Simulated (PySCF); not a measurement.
# H8NPSi2: NMR shifts at several levels of theory, part 2 of 2

PySCF 2.14.0. Atoms count from 0.

## 9. Nuclear shieldings: LC-wPBE/pcSseg-2

Job settings and geometry (Å):

```
{"job": {"kind": "nmr", "xc": "LC-wPBE", "basis": "pcSseg-2", "pop": false}, "charge": 0, "multiplicity": 1}
N      1.988358     0.631896     0.766392
Si     1.213948    -0.701975    -0.008749
P     -0.463637    -0.057173    -1.412273
Si    -1.934403     0.427161     0.228751
H      1.555771     1.055389     1.579369
H      2.480314     1.325877     0.214820
H      2.203851    -1.425508    -0.861913
H      0.706061    -1.602841     1.070974
H     -0.961290    -1.376395    -1.657821
H     -3.243068     0.855788    -0.349970
H     -1.359602     1.571776     1.003671
H     -2.172603    -0.705652     1.177713
```

Level: GIAO LC-wPBE/pcSseg-2 NMR shielding, non-relativistic, gas phase.

Output:

```text
coarse grid: 10896 points
cycle   1  E = -979.6267478805  dE = -1.498e-01  |g| = 4.241e-01  |ddm| = 2.450e+00
cycle   2  E = -979.6529933455  dE = -2.625e-02  |g| = 3.231e-01  |ddm| = 4.373e-01
cycle   3  E = -979.6722237034  dE = -1.923e-02  |g| = 5.299e-02  |ddm| = 1.815e-01
cycle   4  E = -979.6730559485  dE = -8.322e-04  |g| = 1.800e-02  |ddm| = 6.436e-02
cycle   5  E = -979.6731545971  dE = -9.865e-05  |g| = 4.227e-03  |ddm| = 2.369e-02
cycle   6  E = -979.6731625509  dE = -7.954e-06  |g| = 1.019e-03  |ddm| = 8.430e-03
final grid: 89752 points
cycle   7  E = -979.6963436757  dE = -9.576e-05  |g| = 8.033e-03  |ddm| = 2.099e-02
cycle   8  E = -979.6963466745  dE = -2.999e-06  |g| = 5.633e-03  |ddm| = 5.153e-03
cycle   9  E = -979.6963505459  dE = -3.871e-06  |g| = 8.993e-04  |ddm| = 2.593e-03
cycle  10  E = -979.6963506996  dE = -1.538e-07  |g| = 1.904e-04  |ddm| = 5.525e-04
cycle  11  E = -979.6963507163  dE = -1.662e-08  |g| = 3.542e-05  |ddm| = 3.414e-04
cycle  12  E = -979.6963507176  dE = -1.380e-09  |g| = 1.417e-05  |ddm| = 1.346e-04
cycle  13  E = -979.6963507177  dE = -1.103e-10  |g| = 2.786e-06  |ddm| = 3.059e-05
converged SCF energy = -979.6963507177

GIAO shielding tensors (ppm)
atom      isotropic    diamagn.    paramagn.     s11        s22        s33       span
  0 N      260.450     323.564     -63.113    238.622    253.579    289.150     50.528
  1 Si     373.183     878.053    -504.870    321.932    378.958    418.658     96.727
  2 P      618.268     968.539    -350.270    536.402    582.465    735.939    199.537
  3 Si     421.135     879.133    -457.997    378.275    428.894    456.237     77.962
  4 H       30.915      32.767      -1.853     23.756     27.631     41.358     17.602
  5 H       31.279      31.418      -0.139     24.259     26.969     42.609     18.350
  6 H       26.115      28.950      -2.836     22.054     25.040     31.249      9.195
  7 H       26.240      30.070      -3.830     22.557     25.576     30.587      8.030
  8 H       30.451      30.494      -0.042     25.290     26.570     39.494     14.204
  9 H       27.201      28.576      -1.375     23.532     25.012     33.058      9.526
 10 H       27.447      30.310      -2.863     24.026     26.341     31.974      7.948
 11 H       27.236      29.519      -2.284     23.883     25.338     32.486      8.603
```

Run time: 58 s. Hardware: 1 thread of Arm Neoverse V1, shared host; peak memory 1.1 GiB.

In short: δ N0 3.6, Si1 -26.5, Si3 -74.5, P2 -326.4, H6 5.14, H9 4.02 ppm (means over like atoms).

## 10. NMR shieldings: PBE0/STO-3G

Same as in step 9 but for these lines:

```diff
@@ -1,2 +1,2 @@
-{"job": {"kind": "nmr", "xc": "LC-wPBE", "basis": "pcSseg-2", "pop": false}, "charge": 0, "multiplicity": 1}
+{"job": {"kind": "nmr", "xc": "PBE0", "basis": "STO-3G", "pop": true}, "charge": 0, "multiplicity": 1}
 N      1.988358     0.631896     0.766392
```

With the program's defaults for keys left out, this is: GIAO PBE0/STO-3G NMR shielding, non-relativistic, gas phase.

Output:

```text
coarse grid: 10896 points
cycle   1  E = -968.1548435873  dE = -4.549e-01  |g| = 4.497e-01  |ddm| = 3.856e+00
cycle   2  E = -968.1656117305  dE = -1.077e-02  |g| = 4.267e-01  |ddm| = 1.292e+00
cycle   3  E = -968.2246486204  dE = -5.904e-02  |g| = 1.693e-02  |ddm| = 6.524e-01
cycle   4  E = -968.2247210439  dE = -7.242e-05  |g| = 1.077e-02  |ddm| = 5.281e-02
cycle   5  E = -968.2247706376  dE = -4.959e-05  |g| = 9.182e-04  |ddm| = 2.267e-02
cycle   6  E = -968.2247710478  dE = -4.102e-07  |g| = 1.339e-04  |ddm| = 2.322e-03
final grid: 89752 points
cycle   7  E = -968.1866677711  dE = -3.442e-06  |g| = 3.515e-03  |ddm| = 1.140e-02
cycle   8  E = -968.1866679848  dE = -2.137e-07  |g| = 3.454e-03  |ddm| = 1.132e-02
cycle   9  E = -968.1866721090  dE = -4.124e-06  |g| = 1.461e-04  |ddm| = 5.641e-03
cycle  10  E = -968.1866721183  dE = -9.234e-09  |g| = 1.961e-05  |ddm| = 3.172e-04
cycle  11  E = -968.1866721184  dE = -1.526e-10  |g| = 7.728e-06  |ddm| = 4.878e-05
converged SCF energy = -968.1866721184

GIAO shielding tensors (ppm)
atom      isotropic    diamagn.    paramagn.     s11        s22        s33       span
  0 N      336.133     311.843      24.290    295.502    305.660    407.236    111.735
  1 Si     535.951     870.352    -334.401    476.148    546.138    585.566    109.418
  2 P      772.972     957.404    -184.431    718.881    750.103    849.933    131.053
  3 Si     574.310     871.139    -296.829    534.520    567.981    620.429     85.909
  4 H       34.377      32.163       2.213     25.192     31.380     46.559     21.367
  5 H       34.503      31.039       3.464     25.278     30.588     47.643     22.366
  6 H       30.241      31.099      -0.857     25.647     27.828     37.249     11.603
  7 H       30.509      33.549      -3.041     26.598     28.454     36.474      9.876
  8 H       33.247      32.633       0.614     27.513     29.791     42.436     14.923
  9 H       30.997      30.357       0.640     27.197     27.877     37.917     10.719
 10 H       31.264      33.314      -2.050     26.950     29.905     36.937      9.986
 11 H       31.143      32.750      -1.607     27.321     29.050     37.057      9.736
```

It took 3 s on 1 thread of Arm Neoverse V1, shared host; peak memory 0.33 GiB.

Key values: δ N0 -41.4, Si1 -18.4, Si3 -56.7, P2 -68.3, H6 2.23, H9 1.47 ppm (means over like atoms).

## 11. NMR shieldings: PBE0/6-31G

Same as in step 10 but for these lines:

```diff
@@ -1,2 +1,2 @@
-{"job": {"kind": "nmr", "xc": "PBE0", "basis": "STO-3G", "pop": true}, "charge": 0, "multiplicity": 1}
+{"job": {"kind": "nmr", "xc": "PBE0", "basis": "6-31G", "pop": true}, "charge": 0, "multiplicity": 1}
 N      1.988358     0.631896     0.766392
```

Level: GIAO PBE0/6-31G NMR shielding, non-relativistic, gas phase.

Output:

```text
coarse grid: 10896 points
cycle   1  E = -979.3246738023  dE =  5.966e-02  |g| = 4.054e-01  |ddm| = 3.055e+00
cycle   2  E = -979.2923109451  dE =  3.236e-02  |g| = 5.571e-01  |ddm| = 1.417e+00
cycle   3  E = -979.3672226507  dE = -7.491e-02  |g| = 4.504e-02  |ddm| = 8.696e-01
cycle   4  E = -979.3677524487  dE = -5.298e-04  |g| = 1.891e-02  |ddm| = 1.031e-01
cycle   5  E = -979.3678961385  dE = -1.437e-04  |g| = 2.250e-03  |ddm| = 3.884e-02
cycle   6  E = -979.3678982182  dE = -2.080e-06  |g| = 6.086e-04  |ddm| = 5.919e-03
final grid: 89752 points
cycle   7  E = -979.3088462303  dE = -4.786e-06  |g| = 5.467e-03  |ddm| = 1.723e-02
cycle   8  E = -979.3088376427  dE =  8.588e-06  |g| = 8.152e-03  |ddm| = 1.686e-02
cycle   9  E = -979.3088538224  dE = -1.618e-05  |g| = 2.363e-04  |ddm| = 9.798e-03
cycle  10  E = -979.3088538424  dE = -2.003e-08  |g| = 8.247e-05  |ddm| = 6.104e-04
cycle  11  E = -979.3088538449  dE = -2.433e-09  |g| = 2.150e-05  |ddm| = 1.885e-04
cycle  12  E = -979.3088538451  dE = -2.021e-10  |g| = 3.032e-06  |ddm| = 4.744e-05
converged SCF energy = -979.3088538451

GIAO shielding tensors (ppm)
atom      isotropic    diamagn.    paramagn.     s11        s22        s33       span
  0 N      270.899     326.208     -55.309    246.893    257.896    307.908     61.015
  1 Si     445.977     879.911    -433.933    395.205    460.312    482.415     87.211
  2 P      668.853     968.334    -299.481    587.779    639.838    778.943    191.165
  3 Si     493.023     881.684    -388.661    451.974    500.581    526.513     74.539
  4 H       33.101      31.179       1.922     24.829     29.836     44.637     19.808
  5 H       33.490      30.692       2.798     25.251     28.954     46.265     21.014
  6 H       27.380      29.498      -2.118     22.503     25.727     33.911     11.409
  7 H       27.623      29.426      -1.803     23.236     26.470     33.163      9.927
  8 H       32.060      31.690       0.370     26.454     28.188     41.539     15.085
  9 H       28.725      29.328      -0.603     24.930     25.965     35.279     10.348
 10 H       29.171      29.858      -0.687     25.320     27.820     34.375      9.055
 11 H       28.842      29.375      -0.533     25.191     26.636     34.698      9.507
```

Run time: 5.8 s. Hardware: 1 thread of Arm Neoverse V1, shared host; peak memory 0.42 GiB.

In short: δ N0 -10.2, Si1 -1.2, Si3 -48.3, P2 -304.5, H6 5.11, H9 3.70 ppm (means over like atoms).

## 12. Side by side: NMR shifts

Shifts (ppm) of some atoms, chosen among heavy atoms and hydrogens apart, means over like atoms, with basis size and wall time:

```csv
run,H6,H9,H4,N0,Si1,Si3,P2,functions,time
PBE0/pcSseg-2,5.39,4.15,0.24,7.1,-25.4,-74.4,-307.6,277,34 s
mPW1PW91/pcSseg-2,5.35,4.13,0.24,6.6,-25.5,-73.4,-305.4,277,34 s
WP04/pcSseg-2,4.65,3.61,0.30,3.8,-26.2,-60.6,-260.4,277,36 s
B97-2/pcSseg-2,5.29,4.08,0.23,6.2,-25.7,-71.3,-298.7,277,35 s
BHandHLYP/pcSseg-2,5.09,3.99,0.32,4.7,-25.8,-69.7,-291.7,277,34 s
CAM-B3LYP/pcSseg-2,5.24,4.06,0.25,7.7,-26.5,-74.9,-299.9,277,48 s
wB97X-D/pcSseg-2,5.25,4.10,0.27,5.3,-26.5,-73.6,-308.1,277,47 s
LC-wPBE/pcSseg-2,5.14,4.02,0.22,3.6,-26.5,-74.5,-326.4,277,58 s
PBE0/STO-3G,2.23,1.47,-1.83,-41.4,-18.4,-56.7,-68.3,40,3 s
PBE0/6-31G,5.11,3.70,-0.68,-10.2,-1.2,-48.3,-304.5,64,5.8 s
```

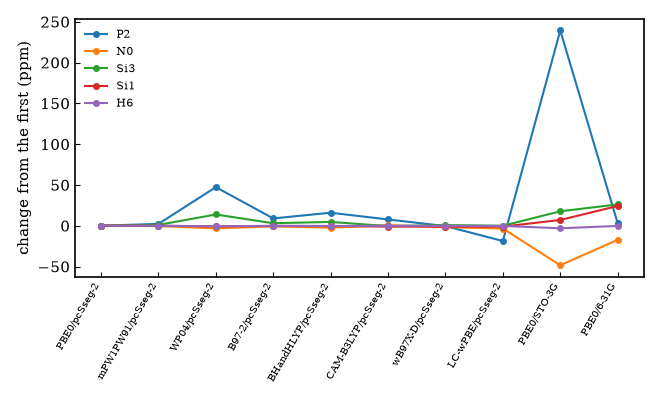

How five of the tabulated atoms move from run to run.

## 13. What came out

The summary covers parts 1 to 2.

| quantity | value |
| --- | --- |
| 1H shifts against TMS (PBE0/pcSseg-2, means over atoms taken as alike) | 5.39, 4.15, 1.02, 0.24 ppm |
| 15N shifts against NH3 (PBE0/pcSseg-2) | 7.1 ppm |
| 29Si shifts against TMS (PBE0/pcSseg-2) | -25.4, -74.4 ppm |
| 31P shifts against H3PO4 (PBE0/pcSseg-2) | -307.6 ppm |
| range of the shift of P2 | -326.4 to -68.3 ppm |
| property runs in this session | 10, of which 0 failed and 1 gave unsound results |

**Reading.** Single values in the summary come from the first run of each kind that ended normally (PBE0/pcSseg-2), which need not be the best level. At PBE0/pcSseg-2: The widest tensor belongs to P2: span 190 ppm, with a paramagnetic part of -365 ppm. In ppm, P2 moves most: its shift spreads over 258.0 ppm, from -326.4 (LC-wPBE/pcSseg-2) to -68.3 (PBE0/STO-3G). A minimal basis is unusable for shieldings, so that end is no result.
